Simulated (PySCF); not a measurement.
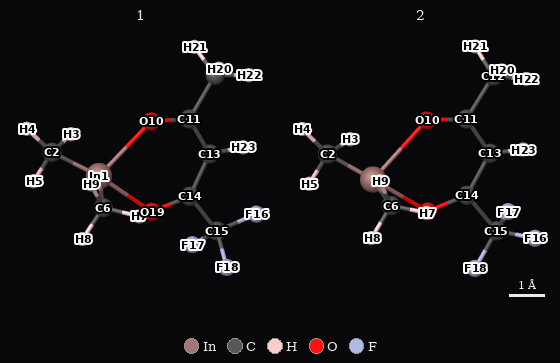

Two geometries of C7H10F3InO2, drawn at one scale. One is the start of a relaxation, the other its converged end. The picture is a ball-and-stick view, seen at a tilt.

All numbers below come from PBE0-D3(BJ)/def2-SVP geometry optimisation, gas phase in PySCF 2.14.0, density-fitted response routines. 

Which geometry has the lower energy?

Structure 1 is the relaxed one. The start comes from GFN2-xTB. Its atoms were then displaced at random by about 0.03 Å. After 25 geometry steps the energy has fallen by 0.840 eV. F17 moves most after the best rigid fit: 1.43 Å. By element the largest moves are F 1.43 Å, H 0.38 Å, C 0.26 Å, In 0.20 Å, O 0.18 Å. Near-neighbour distances that change, for instance: In1–O10 2.336 → 2.209 Å, In1–C2 2.245 → 2.143 Å, C13–H23 1.021 → 1.088 Å, C12–H20 1.044 → 1.100 Å. Bond angles that change, for instance: C2–In1–C6 157.1° → 143.4°, H3–C2–H4 115.7° → 109.1°, C2–In1–O10 96.9° → 103.2°. Among other motions, torsion angles change about C14–C15 by about 65°.

Timing: the PBE0-D3(BJ)/def2-SVP geometry optimisation behind this (23 atoms in its input) needed 6.2 min (wall time) on 2 threads of AMD EPYC 9R45, with a peak memory of 1.8 GiB. The host was shared with other jobs, which can slow a run.
